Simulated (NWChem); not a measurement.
**Run report: CF₂GeS₂, single-point calculation**

CF₂GeS₂, computed with MP2/cc-pVDZ, RHF (NWChem 7.3.0).

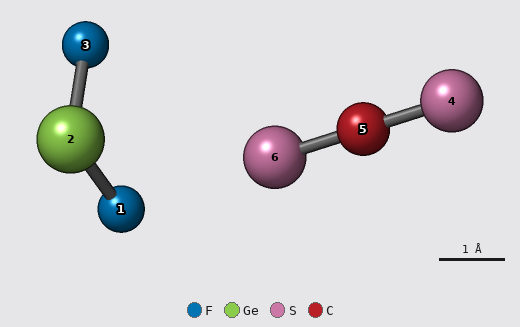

Figure 1. The structure as given in the input (ball-and-stick view, seen at a tilt; atoms are numbered from 1 in the order of the input). Sticks mark near contacts. Bond lengths as drawn: C–S 1.55 Å and F–Ge 1.74 Å.

Input:
```
start cf2ges2
title "CF2GeS2 energy"
memory stack 880 mb heap 220 mb global 1100 mb
geometry units angstrom noautosym nocenter noautoz
 F    -0.672300   -1.080170   -0.493100
 Ge    0.641100   -0.273570    0.324600
 F     0.031200    1.353730    0.168500
 S     0.033600    0.720760   -5.556030
 C    -0.596420    0.338420   -4.194310
 S    -1.226440   -0.043910   -2.832600
end
basis spherical bse
 * library cc-pVDZ
end
scf
 thresh 1e-08
 maxiter 80
 print low
end
mp2
 freeze core 22
 tight
end
task mp2 energy
```

Launch command:
```bash
nwchem cf2ges2.nw > cf2ges2.out
```

The program's output:
```
Northwest Computational Chemistry Package (NWChem) 7.3.0
             --------------------------------------------------------

           Job information
           ---------------

    nwchem branch   = 7.3.0
    use scalapack   = T
    input           = cf2ges2.nw
    prefix          = cf2ges2.
    data base       = ./cf2ges2.db
    status          = startup
    nproc           =        1

           Memory information
           ------------------

    heap     =     28835836 doubles =      220.0 Mbytes
    stack    =    115343361 doubles =      880.0 Mbytes
    global   =    144179200 doubles =     1100.0 Mbytes (distinct from heap & stack)
    total    =    288358397 doubles =     2200.0 Mbytes
    verify   = yes
    hardfail = no

           Directory information
           ---------------------

  0 permanent = .
  0 scratch   = .

                                NWChem Input Module
                                -------------------

                                  CF2GeS2 energy
                                  --------------

 Scaling coordinates for geometry "geometry" by  1.889725989
 (inverse scale =  0.529177249)

                             Geometry "geometry" -> ""
                             -------------------------

 Output coordinates in angstroms (scale by  1.889725989 to convert to a.u.)

  No.       Tag          Charge          X              Y              Z
 ---- ---------------- ---------- -------------- -------------- --------------
    1 F                    9.0000    -0.67230000    -1.08017000    -0.49310000
    2 Ge                  32.0000     0.64110000    -0.27357000     0.32460000
    3 F                    9.0000     0.03120000     1.35373000     0.16850000
    4 S                   16.0000     0.03360000     0.72076000    -5.55603000
    5 C                    6.0000    -0.59642000     0.33842000    -4.19431000
    6 S                   16.0000    -1.22644000    -0.04391000    -2.83260000

      Atomic Mass
      -----------

      F                 18.998400
      Ge                73.921900
      S                 31.972070
      C                 12.000000

 Effective nuclear repulsion energy (a.u.)     532.2828501314

            Nuclear Dipole moment (a.u.)
            ----------------------------
        X                 Y               Z
 ---------------- ---------------- ----------------
   -14.9640975967    12.4115691149  -287.0836572947

            XYZ format geometry
            -------------------
     6
 geometry
 F                    -0.67230000    -1.08017000    -0.49310000
 Ge                    0.64110000    -0.27357000     0.32460000
 F                     0.03120000     1.35373000     0.16850000
 S                     0.03360000     0.72076000    -5.55603000
 C                    -0.59642000     0.33842000    -4.19431000
 S                    -1.22644000    -0.04391000    -2.83260000

 ==============================================================================
                                internuclear distances
 ------------------------------------------------------------------------------
       center one      |      center two      | atomic units |  angstroms
 ------------------------------------------------------------------------------
    2 Ge               |   1 F                |     3.29716  |     1.74478
    3 F                |   2 Ge               |     3.29726  |     1.74484
    5 C                |   4 S                |     2.92596  |     1.54835
    6 S                |   5 C                |     2.92594  |     1.54834
 ------------------------------------------------------------------------------
                         number of included internuclear distances:          4
 ==============================================================================

 ==============================================================================
                                 internuclear angles
 ------------------------------------------------------------------------------
        center 1       |       center 2       |       center 3       |  degrees
 ------------------------------------------------------------------------------
    1 F                |   2 Ge               |   3 F                |    97.24
    4 S                |   5 C                |   6 S                |   180.00
 ------------------------------------------------------------------------------
                            number of included internuclear angles:          2
 ==============================================================================

 Summary of "ao basis" -> "" (spherical)
 ------------------------------------------------------------------------------
       Tag                 Description            Shells   Functions and Types
 ---------------- ------------------------------  ------  ---------------------
 *                          cc-pVDZ                   on all atoms

                      Basis "ao basis" -> "ao basis" (spherical)
                      -----
  [basis functions not shown]

 Summary of "ao basis" -> "ao basis" (spherical)
 ------------------------------------------------------------------------------
       Tag                 Description            Shells   Functions and Types
 ---------------- ------------------------------  ------  ---------------------
 F                          cc-pVDZ                  6       14   3s2p1d
 Ge                         cc-pVDZ                 11       27   5s4p2d
 S                          cc-pVDZ                  8       18   4s3p1d
 C                          cc-pVDZ                  6       14   3s2p1d

                                 NWChem SCF Module
                                 -----------------

                                  CF2GeS2 energy

  ao basis        = "ao basis"
  functions       =   105
  atoms           =     6
  closed shells   =    44
  open shells     =     0
  charge          =   0.00
  wavefunction    = RHF
  input vectors   = atomic
  output vectors  = ./cf2ges2.movecs
  use symmetry    = F
  symmetry adapt  = F

 Forming initial guess at       0.1s

 Starting SCF solution at       5.0s

       Final RHF  results
       ------------------

         Total SCF energy =  -3107.209534364380
      One-electron energy =  -5385.111578697033
      Two-electron energy =   1745.619194201236
 Nuclear repulsion energy =    532.282850131417

        Time for solution =    197.7s

                   NWChem MP2 Semi-direct Energy/Gradient Module
                   ---------------------------------------------

                                  CF2GeS2 energy

  Basis functions       =    105
  Molecular orbitals    =    105
  Frozen core           =     22
  Frozen virtuals       =      0
  Active alpha occupied =     22
  Active beta occupied  =     22
  Active alpha virtual  =     61
  Active beta virtual   =     61
  Use MO symmetry       = F
  Use skeleton AO sym   = F

  AO/Fock/Back tols     =   1.0D-11  1.0D-11  1.0D-11

 GA uses MA = F    GA memory limited = T

 Available:
  local mem=  1.26D+08
 global mem=  1.44D+08
 local disk=  0.00D+00
   1 passes of  22:        3145728                      56712                  23334836.
   1 passes of  22: M    126148711           G      144157150           F     123002983.

 Semi-direct pass number   1 of   1  for RHF alpha+beta  at      202.9s
 Done moints_semi at      230.5s
 Done maket at      230.7s
 Done multipass loop at      230.7s

          -------------------------------------------
          SCF energy               -3107.209534364380
          Correlation energy          -0.864541985921
          Singlet pairs               -0.504991697221
          Triplet pairs               -0.359550288701
          Total MP2 energy         -3108.074076350302
          -------------------------------------------

          ---------------------------------------------------
                    Spin Component Scaled (SCS) MP2
          Same spin pairs                     -0.239700192467
          Same spin scaling factor             0.333333333333
          Opposite spin pairs                 -0.624841793454
          Opposite spin scaling fact.          1.200000000000
          SCS-MP2 correlation energy          -0.829710216301
          Total SCS-MP2 energy             -3108.039244580681
          ---------------------------------------------------

 -----------------------
 Task  times  cpu:      230.7s     wall:      230.7s
 Total times  cpu:      230.7s     wall:      230.7s
```

Summary:

| quantity | value |
| --- | --- |
| outcome | converged |
| total energy | −3108.074076 hartree |
| SCF energy | −3107.209534 hartree |
| correlation energy | −0.864542 hartree |
| basis functions | 105 |
| hardware | 1 thread of AMD EPYC (Zen 4), 16 GiB of memory available, shared host |
| wall time | 3.9 min |
| peak memory | 0.37 GiB |
